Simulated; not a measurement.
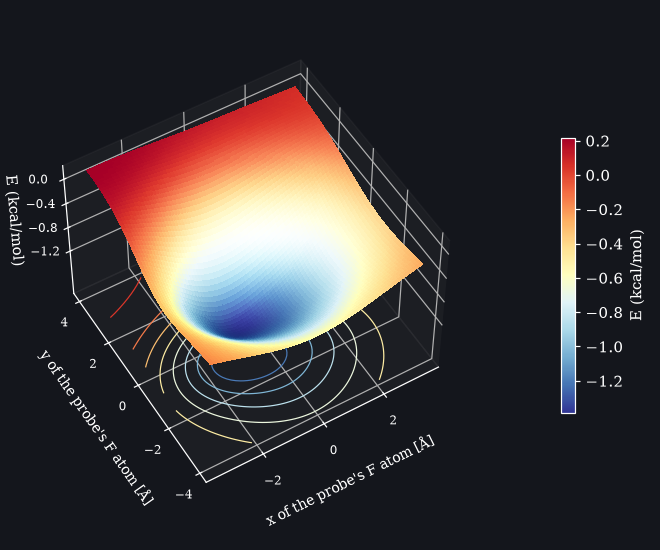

Energy landscape of C₂H₃BCl₂ (SMILES ClB1CC1Cl) with the probe HF. The probe is moved over a plane parallel to the molecule's main plane, 4.26 Å above it. The first coordinate is: x of the probe's F atom; the second: y of the probe's F atom. Nothing is relaxed (molecule and probe rigid, the probe upright with F nearest the plane). The grid has 15 × 17 points. Points are written as (first, second). Energies: kcal/mol, counted from molecule and probe far apart, each relaxed in its own basis (no counterpoise correction). The calculation used RHF/def2-SVPD.

The picture shows a relief with its contours projected below. Between grid points the surface is interpolated. 

> Where are the wells?

The lowest grid point is at (−0.96 Å, −0.96 Å), −1.38 kcal/mol from molecule and probe far apart, each relaxed in its own basis (no counterpoise correction). No other kind of well shows on this grid. The highest grid point, (−2.88 Å, 3.84 Å), lies 1.60 kcal/mol above the lowest. Fitted over the points near the minimum, the curvatures are about 0.018 and 0.026 eV/Å² along the soft and the stiff direction.

The values on the grid:

```
y of the probe's F atom ↓, x of the probe's F atom →  −3.36  −2.88  −2.40  −1.92  −1.44  −0.96  −0.48   0.00   0.48   0.96   1.44   1.92   2.40   2.88   3.36
                                                3.84   0.22   0.22   0.21   0.20   0.19   0.17   0.15   0.14   0.13   0.12   0.11   0.10   0.09   0.08   0.07
                                                2.88   0.20   0.18   0.16   0.13   0.09   0.06   0.04   0.03   0.03   0.03   0.04   0.05   0.05   0.05   0.04
                                                1.92   0.10   0.05  −0.03  −0.11  −0.17  −0.22  −0.24  −0.24  −0.21  −0.17  −0.13  −0.10  −0.06  −0.04  −0.02
                                                0.96  −0.09  −0.22  −0.38  −0.52  −0.63  −0.69  −0.70  −0.67  −0.60  −0.51  −0.43  −0.34  −0.26  −0.18  −0.12
                                                0.00  −0.31  −0.51  −0.75  −0.97  −1.13  −1.19  −1.17  −1.10  −1.00  −0.88  −0.74  −0.59  −0.46  −0.34  −0.24
                                               −0.96  −0.41  −0.63  −0.87  −1.11  −1.29  −1.38  −1.36  −1.29  −1.19  −1.06  −0.90  −0.74  −0.58  −0.44  −0.32
                                               −1.92  −0.37  −0.53  −0.71  −0.89  −1.04  −1.13  −1.17  −1.15  −1.09  −0.99  −0.86  −0.72  −0.58  −0.45  −0.34
                                               −2.88  −0.28  −0.39  −0.51  −0.62  −0.73  −0.81  −0.86  −0.87  −0.84  −0.78  −0.69  −0.59  −0.49  −0.39  −0.30
                                               −3.84  −0.21  −0.28  −0.35  −0.42  −0.49  −0.55  −0.59  −0.60  −0.59  −0.55  −0.50  −0.43  −0.37  −0.30  −0.24
```

The table holds every second grid line.

The input of one point:

```yaml
crystal:
  periodic: [false, false, false]
  atoms:
    - { symbol: Cl, position_ang: [2.200718, 0.696631, -0.077936] }
    - { symbol: B, position_ang: [0.695581, -0.146328, 0.066985] }
    - { symbol: C, position_ang: [-0.195527, -1.335111, -0.276044] }
    - { symbol: C, position_ang: [-0.760727, -0.143976, 0.532283] }
    - { symbol: Cl, position_ang: [-1.940046, 0.928784, -0.245288] }
    - { symbol: H, position_ang: [-0.138271, -2.275108, 0.262109] }
    - { symbol: H, position_ang: [-0.531463, -1.445546, -1.302232] }
    - { symbol: H, position_ang: [-1.038612, -0.35141, 1.556466] }
    - { symbol: F, position_ang: [-0.96, -0.96, 4.26] }
    - { symbol: H, position_ang: [-0.96, -0.96, 5.159904] }
basis:
  gaussian: { orbitals: def2-SVPD }
hamiltonian:
  xc: hf
output:
  forces: true
```

Each point was launched as `dft run input.yaml --threads 1 --pin off --max-ram 2560MiB --backend cpu --events-out ev --progress --plain --runs-dir out`. The whole map (255 points run) took 28 min on 1 thread of Arm Neoverse V2, on a shared host.
